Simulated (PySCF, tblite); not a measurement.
# C2H11BO2Si3: geometry, infrared bands and NMR shifts

Aim: predict the infrared bands and NMR shifts of C2H11BO2Si3 (`C[C@H]1[SiH2][Si@H](B(O)O)[SiH2]1`).

The runs use tblite 0.8.0 and PySCF 2.14.0, with density-fitted response routines of our own; the level of theory stands in each step. All values are computed, except where a source is named. Atoms count from 0, in the outputs and in this text.

**1. The molecule as given**

19 atoms, charge 0, multiplicity 1; geometry from: force field or distance geometry start.

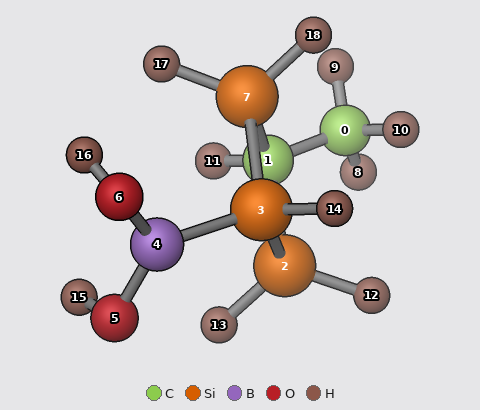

The starting geometry (carbon green, silicon orange, boron purple, oxygen red, hydrogen brown), atoms numbered.

**2. Optimising the geometry with GFN2-xTB**

Job settings and geometry (Å):

```
{"job": {"kind": "relax", "xc": "GFN2-xTB", "basis": "xTB"}, "charge": 0, "multiplicity": 1}
C     -2.800000    -0.121500    -0.277400
C     -1.358900     0.159600    -0.652200
Si    -0.526800     1.341600     0.575300
Si     0.924000    -0.231200     1.079200
B      2.702600     0.148000     0.426800
O      3.049200     1.509200     0.017800
O      3.690800    -0.917900     0.306700
Si    -0.262600    -1.364200    -0.391800
H     -3.396400     0.812800    -0.366700
H     -3.239300    -0.874600    -0.966100
H     -2.896500    -0.500200     0.763100
H     -1.270000     0.531300    -1.680300
H     -1.417400     1.681200     1.714500
H      0.098800     2.480200    -0.118800
H      0.817300    -0.742200     2.463800
H      2.810000     1.560000    -0.926700
H      3.561000    -1.285600    -0.596700
H      0.506800    -1.694700    -1.602200
H     -1.002600    -2.482600     0.224300
```

Started as:

```
$ OMP_NUM_THREADS=1 python probes_run.py task.json out
```

This one command runs all jobs of the session in turn.

Output:

```text
step      E/eV     max force
  0    -663.51243    3.574
  1    -663.96634    1.488
  2    -664.12427    0.697
  3    -664.19689    0.714
  4    -664.32472    0.892
  5    -664.43277    0.993
  6    -664.52932    1.096
  7    -664.65072    1.178
  8    -664.76714    0.875
  9    -664.85895    1.018
 10    -664.96779    1.137
 11    -665.09183    1.083
 12    -665.12086    2.091
 13    -665.22407    0.944
 14    -665.26510    0.654
 15    -665.33691    0.672
 16    -665.36311    0.488
 17    -665.38788    0.388
 18    -665.41000    0.309
 19    -665.41851    0.318
 20    -665.42862    0.203
 21    -665.43374    0.159
 22    -665.43995    0.180
 23    -665.44690    0.203
 24    -665.45474    0.236
 25    -665.46081    0.219
 26    -665.46519    0.175
 27    -665.46908    0.181
 28    -665.47268    0.146
 29    -665.47602    0.155
 30    -665.47929    0.130
 31    -665.48370    0.194
 32    -665.48955    0.232
 33    -665.49547    0.210
 34    -665.49987    0.115
 35    -665.50296    0.118
 36    -665.50585    0.154
 37    -665.50890    0.138
 38    -665.51231    0.121
 39    -665.51660    0.173
 40    -665.52212    0.201
 41    -665.52823    0.197
 42    -665.53380    0.165
 43    -665.53816    0.119
 44    -665.54201    0.131
 45    -665.54650    0.144
 46    -665.55108    0.173
 47    -665.55509    0.156
 48    -665.55893    0.159
 49    -665.56225    0.511
 50    -665.56838    0.241
 51    -665.57642    0.214
 52    -665.58225    0.182
 53    -665.58593    0.148
 54    -665.58793    0.121
 55    -665.59004    0.154
 56    -665.59321    0.155
 57    -665.59600    0.089
 58    -665.59762    0.078
 59    -665.59868    0.090
 60    -665.59963    0.088
 61    -665.60068    0.063
 62    -665.60160    0.074
 63    -665.60242    0.067
 64    -665.60314    0.078
 65    -665.60380    0.073
 66    -665.60438    0.055
 67    -665.60488    0.061
 68    -665.60532    0.060
 69    -665.60574    0.048
 70    -665.60614    0.041
 71    -665.60649    0.040
 72    -665.60676    0.035
 73    -665.60695    0.030
 74    -665.60711    0.032
 75    -665.60730    0.036
 76    -665.60754    0.044
 77    -665.60784    0.040
 78    -665.60812    0.033
 79    -665.60835    0.029
 80    -665.60853    0.027
 81    -665.60869    0.029
 82    -665.60884    0.031
 83    -665.60900    0.028
 84    -665.60917    0.028
 85    -665.60936    0.035
 86    -665.60959    0.044
 87    -665.60987    0.056
 88    -665.61018    0.060
 89    -665.61048    0.047
 90    -665.61078    0.047
 91    -665.61117    0.052
 92    -665.61176    0.073
 93    -665.61275    0.094
 94    -665.61377    0.117
 95    -665.61474    0.097
 96    -665.61529    0.080
 97    -665.61590    0.076
 98    -665.61669    0.101
 99    -665.61872    0.157
100    -665.62072    0.095
101    -665.61943    0.381
102    -665.62292    0.095
103    -665.62349    0.050
104    -665.62448    0.162
105    -665.62527    0.147
106    -665.62706    0.073
107    -665.62758    0.072
108    -665.62819    0.055
109    -665.62870    0.061
110    -665.62935    0.046
111    -665.62989    0.047
112    -665.63041    0.039
113    -665.63070    0.043
114    -665.63104    0.044
115    -665.63137    0.045
116    -665.63173    0.037
117    -665.63208    0.056
118    -665.63241    0.047
119    -665.63262    0.068
120    -665.63288    0.043
121    -665.63320    0.032
122    -665.63344    0.029
123    -665.63362    0.031
124    -665.63381    0.044
125    -665.63399    0.038
126    -665.63415    0.029
127    -665.63426    0.022
128    -665.63435    0.029
129    -665.63443    0.044
130    -665.63456    0.036
131    -665.63477    0.042
132    -665.63498    0.051
133    -665.63526    0.051
134    -665.63553    0.045
135    -665.63576    0.034
136    -665.63592    0.031
137    -665.63603    0.021
138    -665.63607    0.022
139    -665.63611    0.013
140    -665.63613    0.011
141    -665.63617    0.013
142    -665.63620    0.015
143    -665.63627    0.024
144    -665.63634    0.022
145    -665.63639    0.013
146    -665.63642    0.015
147    -665.63646    0.017
148    -665.63650    0.019
149    -665.63655    0.018
150    -665.63660    0.018
151    -665.63665    0.016
152    -665.63670    0.019
153    -665.63676    0.020
154    -665.63682    0.018
155    -665.63686    0.009
```

Step by step: (not every step is listed)

```tsv
step	energy from step 0 (eV)	largest force (eV/Å)
0	0.0000	3.5740
1	-0.4539	1.4879
2	-0.6118	0.6972
3	-0.6845	0.7140
4	-0.8123	0.8924
5	-0.9203	0.9927
6	-1.0169	1.0956
7	-1.1383	1.1778
8	-1.2547	0.8754
22	-1.9275	0.1801
36	-1.9934	0.1543
50	-2.0560	0.2415
64	-2.0907	0.0777
78	-2.0957	0.0330
92	-2.0993	0.0735
106	-2.1146	0.0729
120	-2.1205	0.0431
134	-2.1231	0.0446
148	-2.1241	0.0192
150	-2.1242	0.0179
151	-2.1242	0.0164
152	-2.1243	0.0186
153	-2.1243	0.0201
154	-2.1244	0.0175
155	-2.1244	0.0092
```

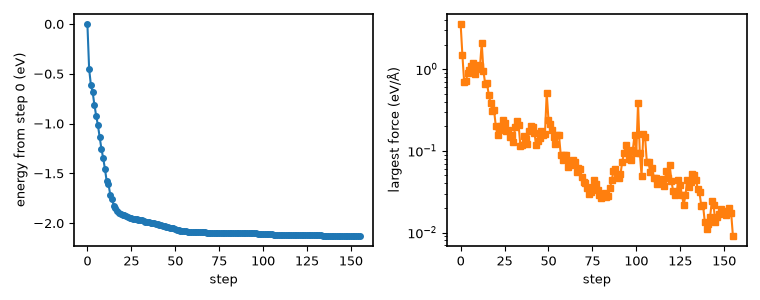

Energy and largest force along the relaxation.

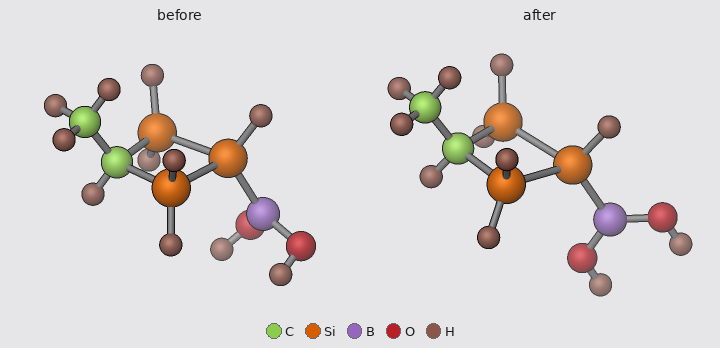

The geometry before (left) and after (right).

Distances of close pairs at the start and the end, largest changes first:

```tsv
bond	before (Å)	after (Å)	change (Å)
Si2–Si3	2.198	2.352	+0.154
Si3–Si7	2.204	2.351	+0.148
B4–O5	1.463	1.357	-0.106
B4–O6	1.458	1.354	-0.105
C1–Si7	1.895	1.940	+0.044
C1–Si2	1.896	1.939	+0.043
C0–H10	1.111	1.088	-0.023
O6–H16	0.984	0.961	-0.023
```

The final coordinates are the input of the step that follows.

**3. Infrared spectrum with GFN2-xTB**

Job settings and geometry (Å):

```
{"job": {"kind": "ir", "xc": "GFN2-xTB", "basis": "xTB"}, "charge": 0, "multiplicity": 1}
C     -3.037500    -0.063482    -0.176741
C     -1.579758     0.177181    -0.554768
Si    -0.606704     1.318732     0.674239
Si     1.062413    -0.333646     0.795163
B      2.879844     0.046765     0.202807
O      3.047288     0.607472    -1.021212
O      3.913284    -0.247219     1.026058
Si    -0.482660    -1.421519    -0.603779
H     -3.596276     0.871568    -0.160280
H     -3.521766    -0.732873    -0.886917
H     -3.106817    -0.514277     0.811310
H     -1.582117     0.640610    -1.546817
H     -1.431655     1.600889     1.857749
H     -0.364182     2.649554     0.090283
H      1.068355    -0.963160     2.137772
H      3.940334     0.802907    -1.316054
H      4.805789    -0.048817     0.729912
H     -0.177545    -1.816200    -1.990101
H     -1.240132    -2.565233    -0.076086
```

Output:

```text
mode    cm-1     km/mol
  1      12.8      1.22
  2      25.6      0.10
  3      68.2      1.15
  4      69.4      1.53
  5     201.2      7.14
  6     221.9      0.00
  7     239.5      0.08
  8     260.3     11.74
  9     294.7      8.26
 10     326.4      9.11
 11     326.9     22.45
 12     363.2     15.79
 13     399.2      7.55
 14     424.2      9.82
 15     444.7     39.98
 16     490.0    133.62
 17     513.4      4.66
 18     515.3     23.26
 19     572.4      0.20
 20     590.4    107.23
 21     597.9      5.49
 22     609.3     58.44
 23     625.6    359.81
 24     653.1    111.39
 25     697.9    542.11
 26     704.3     56.92
 27     820.0    418.00
 28     822.3     97.95
 29     920.8    223.88
 30     957.3     49.17
 31     983.6      4.61
 32    1028.7      9.75
 33    1092.5     24.04
 34    1131.2     16.38
 35    1217.1    195.74
 36    1226.8    264.32
 37    1279.2      0.29
 38    1415.0      0.70
 39    1515.7      3.21
 40    1516.6      0.49
 41    2055.8    242.49
 42    2140.8    107.50
 43    2149.4    806.33
 44    2180.3    260.46
 45    2183.5    264.56
 46    2916.5     36.83
 47    2995.4     33.68
 48    3004.4     55.11
 49    3021.4     26.87
 50    3528.4     24.91
 51    3540.6     12.38
```

The strongest bands and the atoms that carry them (share of the mass-weighted mode):

```tsv
cm⁻¹	km/mol	atoms
626	359.8	H16 36 %, H15 27 %, B4 11 %
698	542.1	H13 19 %, H17 17 %, H12 13 %, H18 12 %
820	418.0	H13 40 %, H12 37 %
1227	264.3	B4 66 %, O6 19 %
2056	242.5	H14 95 %
2149	806.3	H17 47 %, H13 41 %
2180	260.5	H12 67 %, H18 18 %
2184	264.6	H18 69 %, H12 20 %
```

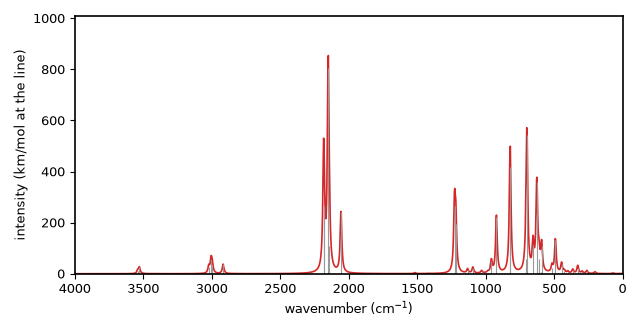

The infrared spectrum from these modes, unscaled. Lines are broadened to a width of 14 cm⁻¹ (Lorentzian).

**4. NMR shieldings: PBE0/pcSseg-1**

The job, as its differences from that of step 3:

```diff
@@ -1,2 +1,2 @@
-{"job": {"kind": "ir", "xc": "GFN2-xTB", "basis": "xTB"}, "charge": 0, "multiplicity": 1}
+{"job": {"kind": "nmr", "xc": "PBE0", "basis": "pcSseg-1"}, "charge": 0, "multiplicity": 1}
 C     -3.037500    -0.063482    -0.176741
```

With the program's defaults for keys left out, this is: GIAO PBE0/pcSseg-1 NMR shielding, non-relativistic, gas phase.

Output:

```text
coarse grid: 17128 points
cycle   1  E = -1125.7608869242  dE =  7.622e-01  |g| = 9.038e-01  |ddm| = 3.962e+00
cycle   2  E = -1125.6254880351  dE =  1.354e-01  |g| = 1.241e+00  |ddm| = 1.663e+00
cycle   3  E = -1125.9166166215  dE = -2.911e-01  |g| = 6.857e-02  |ddm| = 1.014e+00
cycle   4  E = -1125.9174971673  dE = -8.805e-04  |g| = 2.788e-02  |ddm| = 9.686e-02
cycle   5  E = -1125.9177006499  dE = -2.035e-04  |g| = 8.799e-03  |ddm| = 4.741e-02
cycle   6  E = -1125.9177195291  dE = -1.888e-05  |g| = 2.621e-03  |ddm| = 1.252e-02
cycle   7  E = -1125.9177212577  dE = -1.729e-06  |g| = 4.905e-04  |ddm| = 3.118e-03
final grid: 150912 points
cycle   8  E = -1125.9807591532  dE = -3.693e-05  |g| = 8.349e-03  |ddm| = 2.719e-02
cycle   9  E = -1125.9807468875  dE =  1.227e-05  |g| = 1.126e-02  |ddm| = 1.499e-02
cycle  10  E = -1125.9807739847  dE = -2.710e-05  |g| = 7.698e-04  |ddm| = 8.894e-03
cycle  11  E = -1125.9807741054  dE = -1.207e-07  |g| = 2.761e-04  |ddm| = 1.065e-03
cycle  12  E = -1125.9807741223  dE = -1.694e-08  |g| = 7.793e-05  |ddm| = 3.036e-04
cycle  13  E = -1125.9807741233  dE = -9.968e-10  |g| = 2.890e-05  |ddm| = 8.732e-05
converged SCF energy = -1125.9807741233

GIAO shielding tensors (ppm)
atom      isotropic    diamagn.    paramagn.     s11        s22        s33       span
  0 C      164.461     242.603     -78.142    145.671    164.886    182.825     37.154
  1 C      175.194     258.053     -82.859    149.420    180.344    195.819     46.399
  2 Si     399.765     881.560    -481.795    342.042    389.239    468.013    125.971
  3 Si     461.213     882.962    -421.749    422.217    467.981    493.441     71.224
  4 B       69.212     199.525    -130.313     50.761     64.133     92.742     41.981
  5 O      190.511     389.189    -198.678     87.173    237.403    246.958    159.784
  6 O      188.034     381.356    -193.322     91.795    230.047    242.262    150.468
  7 Si     400.103     881.540    -481.437    342.340    389.171    468.799    126.458
  8 H       30.391      27.979       2.413     25.232     27.986     37.955     12.723
  9 H       30.398      27.976       2.422     25.239     28.014     37.942     12.703
 10 H       30.238      29.322       0.916     26.422     29.198     35.093      8.670
 11 H       30.043      33.438      -3.395     26.424     28.924     34.781      8.357
 12 H       27.407      30.745      -3.338     24.418     25.968     31.836      7.419
 13 H       27.053      30.334      -3.281     24.268     24.990     31.902      7.635
 14 H       27.598      30.581      -2.983     23.898     26.349     32.546      8.648
 15 H       27.671      30.004      -2.333     22.311     22.795     37.907     15.596
 16 H       27.682      28.083      -0.401     22.412     22.769     37.864     15.452
 17 H       27.050      30.289      -3.239     24.249     24.970     31.932      7.682
 18 H       27.415      30.744      -3.329     24.442     25.971     31.831      7.389
```

Run time: 74 s. Hardware: 1 thread of Arm Neoverse N1, shared host; peak memory 0.95 GiB.

The references, computed at this level on geometries of the same kind, shield at (ppm): ¹H TMS 31.72, ¹³C TMS 186.9, ²⁹Si TMS 349.2, ¹⁷O H2O 336.1, ¹¹B BF3·OEt2 100.1. Their shielding less the atom's gives the shift. The references are single molecules in the gas phase, so shifts against H2O, NH3, PH3, H3PO4 or CFCl3 are not on the usual liquid scales and can be off by tens of ppm. Atoms listed in one row are averaged.

```tsv
atoms	environment	σ (ppm)	δ (ppm)	δ scaled to CDCl3
C0	methyl carbon	164.5	22.5	20.0
C1	sp3 CH bonded to 2 Si	175.2	11.7	9.5
H13, H17	hydrogen on a silicon bonded to C, Si, in a 4-membered ring	27.05	4.67	–
H12, H18	hydrogen on a silicon bonded to C, Si, in a 4-membered ring	27.41	4.31	–
H14	hydrogen on a silicon bonded to B, 2 Si, in a 4-membered ring	27.60	4.12	–
H15, H16	hydrogen on an oxygen bonded to B	27.68	4.04	–
H11	hydrogen on an sp3 CH bonded to 2 Si	30.04	1.67	1.68
H8, H9, H10	hydrogen on a methyl carbon	30.34	1.37	1.40
Si2, Si7	silicon bonded to C, Si, 2 H, in a 4-membered ring	399.9	-50.8	–
Si3	silicon bonded to B, 2 Si, H, in a 4-membered ring	461.2	-112.1	–
B4	boron bonded to 2 O, Si	69.2	30.9	–
O5, O6	oxygen bonded to B, H	189.3	146.8	–
```

The scaled column applies a straight-line fit of computed shieldings to shifts measured in CDCl3 (root-mean-square error 0.16 ppm for H, 1.9 ppm for C).

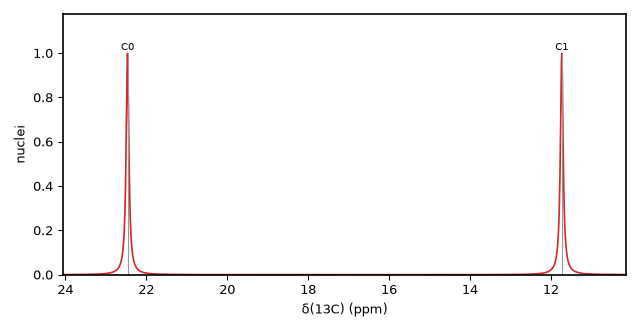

¹³C lines at the computed shifts, without couplings. Lines are broadened to a width of 0.08 ppm (Lorentzian).

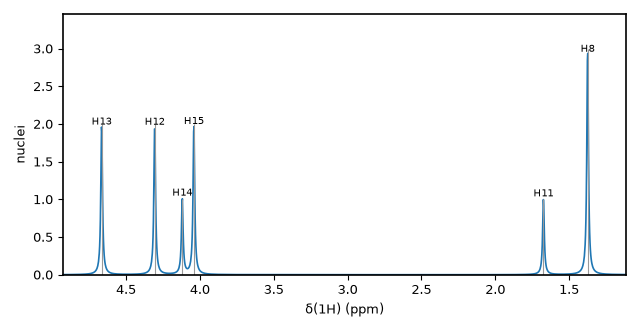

¹H lines at the computed shifts, without couplings. Lines are broadened to a width of 0.01 ppm (Lorentzian).

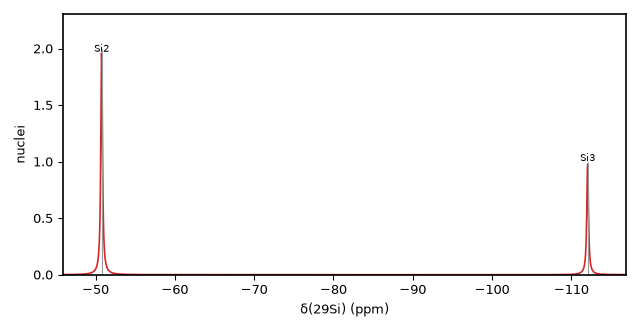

²⁹Si lines at the computed shifts, without couplings. Lines are broadened to a width of 0.25 ppm (Lorentzian).

The run also stored atomic charges by several schemes (e):

```tsv
atoms	Mulliken	IAO	Hirshfeld	ESP fit
C0	-0.22	-0.40	-0.12	-0.47
C1	-0.85	-0.62	-0.19	0.11
Si2, Si7	0.49	0.46	0.24	0.19
Si3	-0.25	0.13	0.09	-0.09
B4	0.42	0.28	0.16	0.63
O5, O6	-0.41	-0.53	-0.25	-0.70
```

IAO charges:

C0 -0.40; C1 -0.62; Si2 0.46; Si3 0.13; B4 0.28; O5 -0.54; O6 -0.53; Si7 0.46; H8 0.14; H9 0.14; H10 0.13; H11 0.15; H12 -0.11; H13 -0.10; H14 -0.07; H15 0.35; H16 0.35; H17 -0.10; H18 -0.11

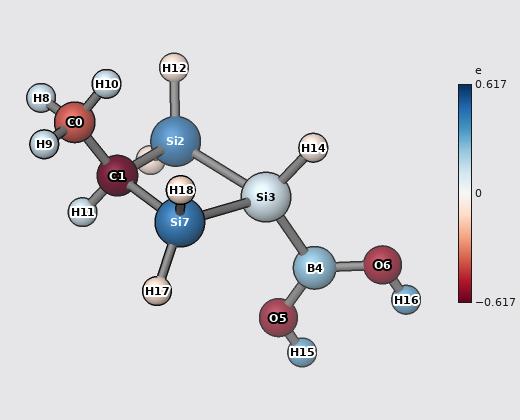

IAO charges, as colours on the atoms.

Mayer bond orders: C0–C1 1.03, C1–Si2 0.87, Si2–Si3 0.87, Si3–B4 0.82, B4–O5 1.23, B4–O6 1.22, Si3–Si7 0.87, Si7–C1 0.87.

Ring of atoms C1, Si2, Si3, Si7: NICS(0) 1.6, NICS(1) -0.4, NICS(1)zz 7.9 ppm (means of both faces).

**5. Outcome**

| quantity | value |
| --- | --- |
| strongest single infrared mode (GFN2-xTB) | 2149 cm⁻¹, 806 km/mol |
| zero-point energy (GFN2-xTB) | 79.9 kcal/mol |
| ¹³C shifts against TMS (PBE0/pcSseg-1) | 22.5, 11.7 ppm |
| ¹H shifts against TMS (PBE0/pcSseg-1, means over atoms taken as alike) | 4.67, 4.31, 4.12, 4.04, 1.67, 1.37 ppm |
| ²⁹Si shifts against TMS (PBE0/pcSseg-1, means over atoms taken as alike) | -50.8, -112.1 ppm |
| ¹¹B shifts against BF3·OEt2 (PBE0/pcSseg-1) | 30.9 ppm |
| ¹⁷O shifts against H2O (PBE0/pcSseg-1, means over atoms taken as alike) | 146.8 ppm |

**Reading.** Over 155 steps the energy fell by 2.124 eV; of the close pairs, Si2–Si3 changed most, 2.198 to 2.352 Å. All 51 modes are real, so the xTB geometry is a minimum. The strongest single mode, at 2149 cm⁻¹, moves mainly H17 and H13. Unscaled tight-binding wavenumbers are off by several per cent, some by more. Its intensities can rank the bands wrongly. At PBE0/pcSseg-1: The widest tensor belongs to O5, O6: span 155 ppm, with a paramagnetic part of -196 ppm.
